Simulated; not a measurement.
# CaC: one candidate structure, part 3 of 4

Where does CaC go from the start given, FeB type (Pnma, No. 62)?

DFT PBE, scalar-relativistic, plane waves, PAW.

**4. Rough relaxation on the coarse mesh (candidate A)**

Contents of input.yaml:

```yaml
crystal:
  lattice:
    - [6.6749094006, 0.0, 0.0]
    - [0.0, 2.7731816557, 0.0]
    - [0.0, 0.0, 7.0753893272]
  atoms:
    - { symbol: Ca, position: [0.2154270438, 0.25, 0.2019673404] }
    - { symbol: Ca, position: [0.7845729562, 0.75, 0.7980326596] }
    - { symbol: Ca, position: [0.2845729562, 0.75, 0.7019673404] }
    - { symbol: Ca, position: [0.7154270438, 0.25, 0.2980326596] }
    - { symbol: C, position: [0.0275655491, 0.25, 0.5411904724] }
    - { symbol: C, position: [0.9724344509, 0.75, 0.4588095276] }
    - { symbol: C, position: [0.4724344509, 0.75, 0.0411904724] }
    - { symbol: C, position: [0.5275655491, 0.25, 0.9588095276] }
basis:
  ecutwfc: 420
kpoints:
  mp_grid: { grid: [4, 6, 4] }
hamiltonian:
  xc: pbe
scf:
  occupations: { method: gaussian, width: 0.1 }
  lower_state_search: "off"
output:
  forces: true
  stress: true
  eigenvalues: true
relax:
  adjacent_minimum: "off"
  f_tol: 0.04
  max_steps: 70
  cell: { stress_tol: 0.4 }
```

Run with:

```console
$ dft run input.yaml --threads 1 --pin off --max-ram 2560MiB --backend cpu --events-out ev --progress --plain --runs-dir out
```

The log of the run:

```text
Warning: RAYON_NUM_THREADS=1 ignored (pool sized by the plan → 1); use --threads N
Engine: dft, x86_64-unknown-linux-gnu
Pseudopotentials: kind: paw
Pseudopotential: Ca, paw, valence charge 10, recommended cutoff 420 eV (normal), Ca.paw
Pseudopotential: C, paw, valence charge 4, recommended cutoff 420 eV (normal), C.paw
Functional definition: PBE
  parameter kappa = 0.804
  parameter beta = 0.06672455060314922
  exchange = pbe_x(kappa = kappa, mu = beta*pi^2/3)
  correlation = pbe_c(beta = beta)
Crystal: 8 atoms, lattice volume = 130.971 Å³
Basis set: ecut = 420 eV, 2565 PW (Γ), exchange–correlation on 90×40×96 points (8 copies of the dense FFT grid, shifted against one another)
Bands: 36, of which v1, the nominal top of the filled ones, is band 28 counted from 1 (27 counted from 0)
Symmetry: 8 space group operations
Space group: Pnma (ITA 62), of the structure as read, at distance tolerance 5.1e-5 Å
k-points: 36 of 96
Non-local potential: Ca, projectors of the file, l = 0: 3, l = 1: 2, l = 2: 2
Non-local potential: C, projectors of the file, l = 0: 2, l = 1: 2, l = 2: 1
PAW form: soft (Blöchl's): semilocal exchange-correlation on the pseudo side does not see the compensation charge
PAW one-centre angular grid: Ca, 110 points (default); XC on 64 Gauss nodes
PAW one-centre angular grid: C, 110 points (default); XC on 64 Gauss nodes
Initial density: superposition of atomic densities (neutral atoms: chi_scale 0, normalization atom), corrected by the library's trained network
Initial wavefunctions: pseudopotential atomic-orbital guess
Functional: x = pbe(κ = 0.804, μ = 0.2195149727645171), c = pbe(β = 0.06672455060314922)
SCF iter   1: F=—  HF=-8268.565039 eV  |F-HF|=—  |Δ(HF+E_count)|=         —  Δρ=5.96e-3  dr2=7.31e-2  ethr=1.77e-3  ⟨swp⟩=8.9  Hψ=6276  notcnv=0
preconditioner: auto → Resta (q_TF=auto, 2.368 Å⁻¹)  ε∞=5.0  [insulator: Δε(μ)=0.142 eV  Ē_g=7.920 eV  σ=0.100 eV  W_gap=0.55  n_scr=22 (ndim 8)  ℏωp=15.9 eV  f_vac=0.000  D(μ)=2.31/eV (n_scr^D=10)  ε∞_Penn≈5.0]
SCF iter   2: F=—  HF=-8268.552291 eV  |F-HF|=—  |Δ(HF+E_count)|=   1.27e-2  Δρ=3.43e-3  dr2=2.37e-2  ethr=1.31e-4  ⟨swp⟩=1.5  Hψ=1615  notcnv=0
SCF iter   3: F=—  HF=-8268.547957 eV  |F-HF|=—  |Δ(HF+E_count)|=   4.33e-3  Δρ=7.04e-4  dr2=1.04e-3  ethr=4.22e-5  ⟨swp⟩=2.0  Hψ=1605  notcnv=0
SCF iter   4: F=—  HF=-8268.547865 eV  |F-HF|=—  |Δ(HF+E_count)|=   9.24e-5  Δρ=2.59e-4  dr2=1.21e-4  ethr=1.86e-6  ⟨swp⟩=2.0  Hψ=1592  notcnv=0
SCF iter   5: F=—  HF=-8268.547870 eV  |F-HF|=—  |Δ(HF+E_count)|=   4.63e-6  Δρ=1.06e-4  dr2=2.54e-5  ethr=2.16e-7  ⟨swp⟩=1.4  Hψ=1286  notcnv=0
SCF iter   6: F=—  HF=-8268.547936 eV  |F-HF|=—  |Δ(HF+E_count)|=   6.64e-5  Δρ=3.85e-5  dr2=4.15e-6  ethr=4.53e-8  ⟨swp⟩=2.3  Hψ=1998  notcnv=0
SCF iter   7: F=—  HF=-8268.547936 eV  |F-HF|=—  |Δ(HF+E_count)|=   3.85e-7  Δρ=8.86e-6  dr2=2.03e-7  ethr=7.42e-9  ⟨swp⟩=2.0  Hψ=1446  notcnv=0
SCF iter   8: F=-8268.547936 eV  HF=-8268.547936 eV  |F-HF|=2.42e-10  |Δ(HF+E_count)|=   2.17e-8  Δρ=8.80e-7  dr2=1.01e-9  ethr=1.79e-10  ⟨swp⟩=9.8  Hψ=5230  notcnv=0
SCF 1 converged in 8 iterations: F = -8268.547936 eV  dr2 = 1.01e-9
relax step   1: F+E_penalty+E_count = -8268.54793561 eV  Δ(F+E_penalty+E_count) = +0.000e0 eV  max|allowed force component| = 2.960e-1 eV/Å  Δτ_max = 0.0000 Å  P = -0.052 GPa  Ω = 130.971 Å³  (8 SCF iters, dr2 threshold 1.00e-7 eV, accepted)
Crystal: 8 atoms, lattice volume = 126.357 Å³
Basis set: ecut = 420 eV, 2479 PW (Γ), exchange–correlation on 90×40×96 points (8 copies of the dense FFT grid, shifted against one another)
Initial density: handed on by an earlier stage of this run
Initial wavefunctions: those handed on with the density
iter 1 solved again at ethr=2.03e-4 eV; its pass at ethr=3.10e-3 eV (dr2=1.14e-1 eV) is discarded
SCF iter   1: F=—  HF=-8268.622029 eV  |F-HF|=—  |Δ(HF+E_count)|=         —  Δρ=8.81e-3  dr2=1.16e-1  ethr=2.03e-4  ⟨swp⟩=1.4  Hψ=7258  notcnv=0
preconditioner: auto → Kerker (q_TF=auto, 2.382 Å⁻¹)  [metal: Δε(μ)=0.057 eV  Ē_g=15.793 eV  σ=0.100 eV  W_gap=0.31  n_scr=22 (ndim 8)  ℏωp=22.6 eV  f_vac=0.000  D(μ)=3.00/eV (n_scr^D=16)]
SCF iter   2: F=—  HF=-8268.600190 eV  |F-HF|=—  |Δ(HF+E_count)|=   2.18e-2  Δρ=4.53e-3  dr2=3.52e-2  ethr=2.03e-4  ⟨swp⟩=1.0  Hψ=1297  notcnv=0
SCF iter   3: F=—  HF=-8268.590231 eV  |F-HF|=—  |Δ(HF+E_count)|=   9.96e-3  Δρ=9.01e-4  dr2=2.56e-3  ethr=6.28e-5  ⟨swp⟩=2.4  Hψ=1659  notcnv=0
SCF iter   4: F=—  HF=-8268.589746 eV  |F-HF|=—  |Δ(HF+E_count)|=   4.85e-4  Δρ=3.62e-4  dr2=2.20e-4  ethr=4.56e-6  ⟨swp⟩=2.2  Hψ=1531  notcnv=0
SCF iter   5: F=—  HF=-8268.589708 eV  |F-HF|=—  |Δ(HF+E_count)|=   3.81e-5  Δρ=6.57e-5  dr2=8.32e-6  ethr=3.94e-7  ⟨swp⟩=2.6  Hψ=2092  notcnv=0
SCF iter   6: F=-8268.589708 eV  HF=-8268.589708 eV  |F-HF|=6.28e-8  |Δ(HF+E_count)|=   4.71e-7  Δρ=2.14e-5  dr2=7.39e-7  ethr=1.43e-9  ⟨swp⟩=7.6  Hψ=5913  notcnv=0
SCF 2 converged in 6 iterations: F = -8268.589708 eV  dr2 = 7.39e-7
relax step   2: F+E_penalty+E_count = -8268.58970832 eV  Δ(F+E_penalty+E_count) = -4.177e-2 eV  max|allowed force component| = 1.449e-1 eV/Å  Δτ_max = 0.0448 Å  P = +1.613 GPa  Ω = 126.357 Å³  energy of the carried Pulay correction = +4.782e-3 eV  (6 SCF iters, dr2 threshold 8.00e-7 eV, accepted)
Crystal: 8 atoms, lattice volume = 128.568 Å³
Basis set: ecut = 420 eV, 2525 PW (Γ), exchange–correlation on 90×40×96 points (8 copies of the dense FFT grid, shifted against one another)
iter 1 solved again at ethr=5.43e-6 eV; its pass at ethr=3.10e-3 eV (dr2=3.04e-3 eV) is discarded
SCF iter   1: F=—  HF=-8268.604061 eV  |F-HF|=—  |Δ(HF+E_count)|=         —  Δρ=1.54e-3  dr2=3.30e-3  ethr=5.43e-6  ⟨swp⟩=2.1  Hψ=7161  notcnv=0
preconditioner: auto → Kerker (q_TF=auto, 2.375 Å⁻¹)  [metal: Δε(μ)=0.001 eV  Ē_g=7.959 eV  σ=0.100 eV  W_gap=0.01  n_scr=22 (ndim 8)  ℏωp=16.0 eV  f_vac=0.000  D(μ)=3.00/eV (n_scr^D=16)]
SCF iter   2: F=—  HF=-8268.603474 eV  |F-HF|=—  |Δ(HF+E_count)|=   5.87e-4  Δρ=7.65e-4  dr2=7.57e-4  ethr=5.43e-6  ⟨swp⟩=2.6  Hψ=2075  notcnv=0
SCF iter   3: F=—  HF=-8268.603321 eV  |F-HF|=—  |Δ(HF+E_count)|=   1.53e-4  Δρ=2.19e-4  dr2=7.38e-5  ethr=1.35e-6  ⟨swp⟩=2.6  Hψ=2157  notcnv=0
SCF iter   4: F=—  HF=-8268.603315 eV  |F-HF|=—  |Δ(HF+E_count)|=   6.66e-6  Δρ=4.55e-5  dr2=2.93e-6  ethr=1.32e-7  ⟨swp⟩=2.7  Hψ=2136  notcnv=0
SCF iter   5: F=-8268.603315 eV  HF=-8268.603315 eV  |F-HF|=6.10e-9  |Δ(HF+E_count)|=   8.82e-7  Δρ=1.38e-5  dr2=3.14e-7  ethr=1.43e-9  ⟨swp⟩=6.4  Hψ=5145  notcnv=0
SCF 3 converged in 5 iterations: F = -8268.603315 eV  dr2 = 3.14e-7
relax step   3: F+E_penalty+E_count = -8268.60331549 eV  Δ(F+E_penalty+E_count) = -1.361e-2 eV  max|allowed force component| = 8.071e-2 eV/Å  Δτ_max = 0.0170 Å  P = +0.324 GPa  Ω = 128.568 Å³  energy of the carried Pulay correction = +2.468e-3 eV  (5 SCF iters, dr2 threshold 8.00e-7 eV, accepted)
Crystal: 8 atoms, lattice volume = 128.983 Å³
iter 1 solved again at ethr=1.78e-6 eV; its pass at ethr=3.10e-3 eV (dr2=9.98e-4 eV) is discarded
SCF iter   1: F=—  HF=-8268.605156 eV  |F-HF|=—  |Δ(HF+E_count)|=         —  Δρ=9.59e-4  dr2=1.14e-3  ethr=1.78e-6  ⟨swp⟩=2.9  Hψ=6716  notcnv=0
preconditioner: auto → Kerker (q_TF=auto, 2.374 Å⁻¹)  [metal: Δε(μ)=0.022 eV  Ē_g=7.941 eV  σ=0.100 eV  W_gap=0.13  n_scr=22 (ndim 8)  ℏωp=16.0 eV  f_vac=0.000  D(μ)=2.86/eV (n_scr^D=12)]
SCF iter   2: F=—  HF=-8268.604922 eV  |F-HF|=—  |Δ(HF+E_count)|=   2.33e-4  Δρ=5.36e-4  dr2=3.86e-4  ethr=1.78e-6  ⟨swp⟩=1.7  Hψ=1636  notcnv=0
SCF iter   3: F=—  HF=-8268.604779 eV  |F-HF|=—  |Δ(HF+E_count)|=   1.43e-4  Δρ=1.05e-4  dr2=2.12e-5  ethr=6.89e-7  ⟨swp⟩=2.3  Hψ=1879  notcnv=0
SCF iter   4: F=—  HF=-8268.604774 eV  |F-HF|=—  |Δ(HF+E_count)|=   5.13e-6  Δρ=3.92e-5  dr2=1.91e-6  ethr=3.78e-8  ⟨swp⟩=2.5  Hψ=2059  notcnv=0
SCF iter   5: F=-8268.604774 eV  HF=-8268.604775 eV  |F-HF|=1.32e-8  |Δ(HF+E_count)|=   4.32e-7  Δρ=8.76e-6  dr2=9.30e-8  ethr=8.79e-10  ⟨swp⟩=6.4  Hψ=5500  notcnv=0
SCF 4 converged in 5 iterations: F = -8268.604774 eV  dr2 = 9.30e-8
relax step   4: F+E_penalty+E_count = -8268.60477450 eV  Δ(F+E_penalty+E_count) = -1.459e-3 eV  max|allowed force component| = 2.648e-2 eV/Å  Δτ_max = 0.0105 Å  P = -0.032 GPa  Ω = 128.983 Å³  energy of the carried Pulay correction = +2.039e-3 eV  (5 SCF iters, dr2 threshold 4.92e-7 eV, accepted)
Initial wavefunctions: pseudopotential atomic-orbital guess (no wavefunctions were taken with the density)
iter 1 solved again at ethr=1.09e-6 eV; its pass at ethr=3.10e-3 eV (dr2=6.09e-4 eV) is discarded
SCF iter   1: F=—  HF=-8268.602809 eV  |F-HF|=—  |Δ(HF+E_count)|=         —  Δρ=6.18e-5  dr2=9.31e-7  ethr=1.09e-6  ⟨swp⟩=3.0  Hψ=9032  notcnv=0
eigensolver tolerance schedule: the retry pair's looser diagonalisation over-reported the residual by 653.67 of it (diagonalisation noise at 0.30 of the residual, at the tolerance the schedule requests for it); recorded, not acted on — ethr = c·dr2/N_el stays at c = 1.0e-1
preconditioner: auto → Kerker (q_TF=auto, 2.374 Å⁻¹)  [metal: Δε(μ)=0.023 eV  Ē_g=7.943 eV  σ=0.100 eV  W_gap=0.13  n_scr=22 (ndim 8)  ℏωp=16.0 eV  f_vac=0.000  D(μ)=2.82/eV (n_scr^D=12)]
SCF iter   2: F=—  HF=-8268.602796 eV  |F-HF|=—  |Δ(HF+E_count)|=   1.35e-5  Δρ=3.30e-5  dr2=1.98e-7  ethr=1.66e-9  ⟨swp⟩=2.4  Hψ=2188  notcnv=0
SCF iter   3: F=—  HF=-8268.602797 eV  |F-HF|=—  |Δ(HF+E_count)|=   9.29e-7  Δρ=5.11e-6  dr2=1.07e-8  ethr=3.54e-10  ⟨swp⟩=2.0  Hψ=1731  notcnv=0
SCF iter   4: F=-8268.602797 eV  HF=-8268.602797 eV  |F-HF|=1.47e-10  |Δ(HF+E_count)|=   2.18e-8  Δρ=7.51e-7  dr2=1.37e-9  ethr=9.14e-12  ⟨swp⟩=6.6  Hψ=4890  notcnv=0
SCF 5 converged in 4 iterations: F = -8268.602797 eV  dr2 = 1.37e-9
relax step   5: F+E_penalty+E_count = -8268.60279688 eV  Δ(F+E_penalty+E_count) = +1.978e-3 eV  max|allowed force component| = 2.679e-2 eV/Å  Δτ_max = 0.0000 Å  P = -0.053 GPa  Ω = 128.983 Å³  stress off target by 1.98e-1 GPa  SCF on the basis re-selected at this cell (its energy is not comparable with the rows above)  (4 SCF iters)
basis re-selected at this cell: Δ(F+E_penalty+E_count) = +1.978e-3 eV, ΔP = -0.021 GPa vs the last step (what re-selecting the basis moved, of the pressure what is left beyond the Pulay correction that the steps carried, after the strain that the cell walked since its last selection, with what the two solves' SCF thresholds leave and, on support functions, any second-order correction that the steps lacked; it is no measure of the basis error at this ecutwfc). This SCF's stress stands 1.98e-1 GPa from its target on what of the cell is left free (relax.cell.stress_tol is 4.00e-1 GPa) and its largest allowed force component is 2.68e-2 eV/Å (relax.f_tol is 4.00e-2 eV/Å): within both
SCF converged after 4 iterations
Free energy (F): -8268.602797 eV
Harris-Foulkes:  -8268.602797 eV  (|F-HF|=1.47e-10)
Internal energy: -8268.588676 eV  (E = F + TS)
E sigma→0 (E₀):  -8268.595736 eV
Entropy (-TS):   -0.014121 eV (-1.765 meV/atom)
Fermi energy:    9.439882 eV
--- Per-component energies (eV) ---
  E_band       = -472.271795
  E_kinetic    = 1473.765379
  E_local      = -3315.360399  (includes V_loc(G=0)·N_el)
  E_nonlocal   = 360.763955
  E_hartree    = 1108.908879
  E_xc         = -743.408826
  E_vxc        = -926.287183  (∫ρ·V_xc dr)
  E_paw        = -3828.990855  (= ΣΔE_a)
  E_vpaw       = -282.970673  (= ΣTr[D̂ρ^β])
  E_aug_tail   = 0.000002  (compensation charges beyond the density's cutoff)
  E_ewald      = -3324.266812
  E_smearing   = -0.014121  (= −TS)
  E_closure    = -0.000000  (closes the sum)
  Σ components = -8268.602797   (vs F -8268.602797, Δ=0.00e0)
--- Forces (eV/Å), atoms counted from 1 ---
  atom   1  Ca     0.00213555     0.00000000     0.00085710
  atom   2  Ca    -0.00213555     0.00000000    -0.00085710
  atom   3  Ca    -0.00213555     0.00000000     0.00085710
  atom   4  Ca     0.00213555    -0.00000000    -0.00085710
  atom   5  C      0.01294892     0.00000000     0.02678725
  atom   6  C     -0.01294892     0.00000000    -0.02678725
  atom   7  C     -0.01294892    -0.00000000     0.02678725
  atom   8  C      0.01294892     0.00000000    -0.02678725
  max |Σ_I F_I| component: 1.73e-18 eV/Å
--- Stress (GPa, compression-positive) ---
        0.051336      -0.000000      -0.000000
       -0.000000      -0.011964       0.000000
       -0.000000       0.000000      -0.197513
  P = ⅓ Tr σ = -0.0527 GPa (-0.527 kbar)
--- Band table (eV; the first three rows and the last of 36) ---
  k-point 0: bands = ["-31.6541", "-31.6355", "-31.6137", "-31.5988", "-13.0573", "-12.8989", "-12.8217", "-12.7218", "-12.5580", "-12.5496", "-12.5241", "-12.4690", "-12.0584", "-12.0410", "-12.0289", "-12.0169", "-6.4390", "-5.7348", "2.4781", "3.1740", "3.7628", "3.9527", "4.0949", "4.3837", "6.3596", "8.4414", "9.1226", "9.1627", "9.7413", "10.3926", "10.5650", "10.8716", "11.1014", "11.1089", "12.5147", "12.8088"]
  k-point 1: bands = ["-31.6514", "-31.6382", "-31.6115", "-31.6010", "-13.0294", "-12.9186", "-12.7920", "-12.6911", "-12.6009", "-12.5689", "-12.5209", "-12.4862", "-12.0559", "-12.0436", "-12.0271", "-12.0186", "-6.3371", "-5.8400", "2.6302", "3.3094", "3.5315", "3.9732", "4.0734", "4.1792", "6.7769", "8.4490", "8.9361", "9.0268", "9.6813", "10.3116", "10.3297", "10.4479", "11.4234", "11.6845", "12.2447", "13.0344"]
  k-point 2: bands = ["-31.6448", "-31.6448", "-31.6063", "-31.6063", "-12.9698", "-12.9698", "-12.7054", "-12.7054", "-12.6225", "-12.6225", "-12.5100", "-12.5100", "-12.0497", "-12.0497", "-12.0229", "-12.0229", "-6.0901", "-6.0901", "3.0225", "3.0225", "3.7382", "3.7382", "4.0228", "4.0228", "7.7248", "7.7248", "8.8179", "8.8179", "9.9988", "9.9988", "10.2901", "10.2901", "11.7736", "11.7736", "12.5551", "12.5551"]
  k-point 35: bands = ["-31.3952", "-31.3952", "-31.3952", "-31.3952", "-13.4800", "-13.4800", "-13.4800", "-13.4800", "-12.5187", "-12.5187", "-12.5187", "-12.5187", "-12.4098", "-12.4098", "-12.4098", "-12.4098", "-2.8940", "-2.8940", "-2.8940", "-2.8940", "5.6615", "5.6615", "5.6615", "5.6615", "7.0510", "7.0510", "7.0510", "7.0510", "10.4838", "10.4838", "10.4838", "10.4838", "12.8094", "12.8094", "12.8094", "12.8094"]
--- Relaxed structure (4 steps of the walk, 4 accepted, 1 SCFs on fresh bases) ---
  F+E_penalty+E_count = -8268.60279688 eV   max|allowed force component| = 2.679e-2 eV/Å   (the final SCF, on the basis selected at the relaxed cell)
  cell:  # Å, volume = 128.9826 Å³
    - [6.5993437773744805, 7.594207107701974e-34, -2.3099046619260173e-33]
    - [3.155116358399202e-34, 2.7924247004146205, -3.023653176799235e-34]
    - [-2.716821972268788e-33, -7.714432760763224e-34, 6.999209098403108]
  atoms:
    - { symbol: Ca, position: [0.2147720293400147, 0.25, 0.21061201618425493] }
    - { symbol: Ca, position: [0.7852279706599852, 0.75, 0.789387983815745] }
    - { symbol: Ca, position: [0.2852279706599853, 0.75, 0.7106120161842548] }
    - { symbol: Ca, position: [0.7147720293400147, 0.25, 0.289387983815745] }
    - { symbol: C, position: [0.022955978153215893, 0.25, 0.5458646699844231] }
    - { symbol: C, position: [0.977044021846784, 0.75, 0.45413533001557665] }
    - { symbol: C, position: [0.47704402184678407, 0.75, 0.04586466998442316] }
    - { symbol: C, position: [0.5229559781532159, 0.25, 0.9541353300155767] }
```

It took 42 s on 1 thread of Intel Xeon Platinum 8488C (Sapphire Rapids), shared host; peak memory 0.47 GiB.

The steps of the relaxation:

| step | E - E(step 1) (eV/cell) | largest force component (eV/Å) | pressure (GPa) | volume (Å³) |
| --- | --- | --- | --- | --- |
| 1 | 0.0000 | 0.2960 | -0.05 | 130.97 |
| 2 | -0.0418 | 0.1449 | 1.61 | 126.36 |
| 3 | -0.0554 | 0.0807 | 0.32 | 128.57 |
| 4 | -0.0568 | 0.0265 | -0.03 | 128.98 |
| 5 | -0.0549 | 0.0268 | -0.05 | 128.98 |

Step 1 is the start. Step 5 repeats the geometry before it on a plane-wave basis chosen anew for that cell, so its energy need not be comparable with the rows above.

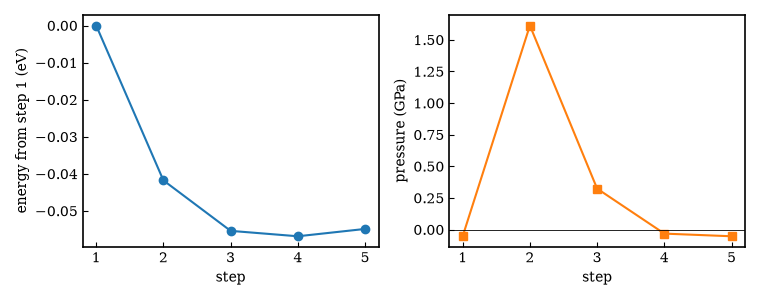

Energy and pressure along the relaxation.

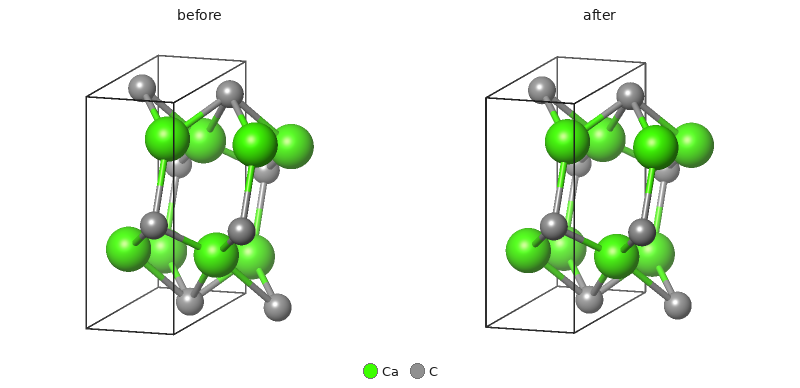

Before and after, at one scale.

|  | before | after | change |
| --- | --- | --- | --- |
| a (Å) | 6.675 | 6.599 | -1.1 % |
| b (Å) | 2.773 | 2.792 | +0.7 % |
| c (Å) | 7.075 | 6.999 | -1.1 % |
| volume (Å³/atom) | 16.37 | 16.12 | -1.5 % |
| shortest distance (Å) | 1.548 | 1.566 | +1.2 % |
| space group (0.01 Å) | Pnma | Pnma | same |

The run keeps the 8 symmetry operations of the start, so it could not have lowered the symmetry.

[end of part 3 of 4]
